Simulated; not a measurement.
**Run report: AlH₂TeOF (charge −1), single-point calculation**

The run: single-point calculation of AlH₂TeOF, charge −1, multiplicity 2. Method and program: UKS SVWN5/ANO-RCC-VTZP.

The geometry comes from this level: PBE0-D4/def2-TZVP.

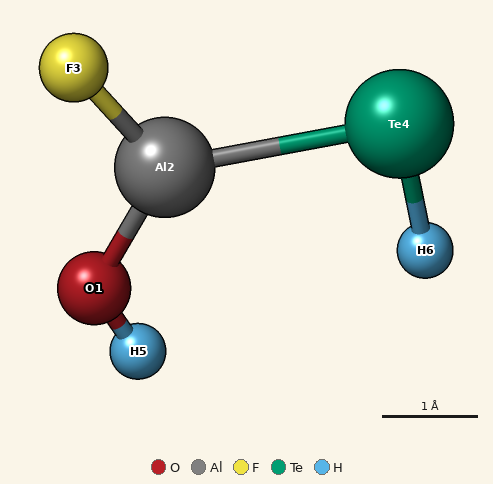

Figure 1. The input geometry (ball-and-stick view, seen at a tilt; atoms are numbered from 1 in the order of the input). Sticks mark near contacts.

### Input
```yaml
crystal:
  periodic: [true, true, true]
  atoms:
    - {symbol: O, position_ang: [1.475424, -0.001845, -0.645296]}
    - {symbol: Al, position_ang: [0.290222, -0.616938, 0.376413]}
    - {symbol: F, position_ang: [0.674681, -1.920542, 1.297175]}
    - {symbol: Te, position_ang: [-2.043944, 0.275521, 0.636081]}
    - {symbol: H, position_ang: [1.358321, 0.748416, -1.224499]}
    - {symbol: H, position_ang: [-1.712705, 1.451288, -0.485972]}
basis:
  gaussian: {orbitals: ANO-RCC-VTZP}
total_charge: -1
magnetization: {spin_polarized: true, initial_magnetization: 1}
hamiltonian: {xc: {name: SVWN5}}
output: {forces: true}
```

Run on 2 threads of Arm Neoverse V1, 23 GiB of memory available, shared host.

Launch command:
```bash
dft run in.yaml --threads 2 --pin off --events-out ev --progress --plain --max-ram 4352MiB
```

### What the program printed
```
Error: YAML parse error: error: line 2 column 3: crystal: missing field `lattice` (a structure is typed as `lattice` and `atoms`, a molecule's as `atoms` in Å alone, or read from a run's directory, `checkpoint`)
 --> <input>:2:3
  |
1 | crystal:
2 |   periodic: [true, true, true]
  |   ^ crystal: missing field `lattice` (a structure is typed as `lattice` and `atoms`, a molecule's as `atoms` in Å alone, or read from a run's directory, `checkpoint`)
3 |   atoms:
4 |     - {symbol: O, position_ang: [1.475424, -0.001845, -0.645296]}
  |
```

### What the run reported

```tsv
quantity	value
outcome	refused by the program
```

### Diagnosis

This input holds a deliberate fault: periodic. The program refused the input: “YAML parse error: error: line 2 column 3: crystal: missing field `lattice` (a structure is typed as `lattice` and `atoms`, a molecule's as `atoms` in Å alone, or read from a run's directory, `checkpoint`) --> <input>:2:3 | 1 | crystal: 2 | periodic: [true, true, true] | ^ crystal: missing field `lattice` (a structure …”

Timing: the run behind this (6 atoms in its input) lasted 0.05 s of wall time on 2 threads of Arm Neoverse V1. The machine was shared with other jobs. The program was a development build.
